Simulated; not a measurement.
# Ni on the Al site in AlP: how the atoms around it move

Ni on the Al site in AlP, a crystal with space group F4̄3m: neutral, in a supercell of 64 atoms whose total spin moment was set to 3 μB. The atoms were relaxed with r²SCAN.

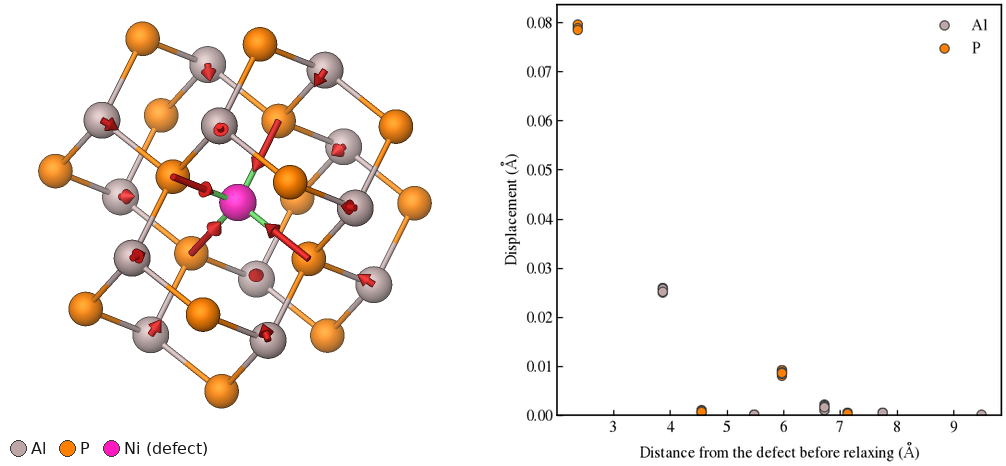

Left: the surroundings of the defect before relaxing, with arrows 19 times as long as the displacements. Right: how far each other atom moves.

The nearest neighbours of the Ni atom are four P. Their distance from it shrinks from 2.37 to 2.29 Å on average. The largest displacement of another atom is 0.08 Å; beyond 5.5 Å, half the shortest distance between a defect and its periodic image, no atom moves by more than 0.01 Å.

Cost of the run (relaxation of atoms, r2SCAN, spin-polarised, Al31NiP32, 64 atoms, k-mesh 1×1×1, cutoff 500 eV): 2.6 min of wall time on 4 threads of Arm Neoverse V2, shared host.
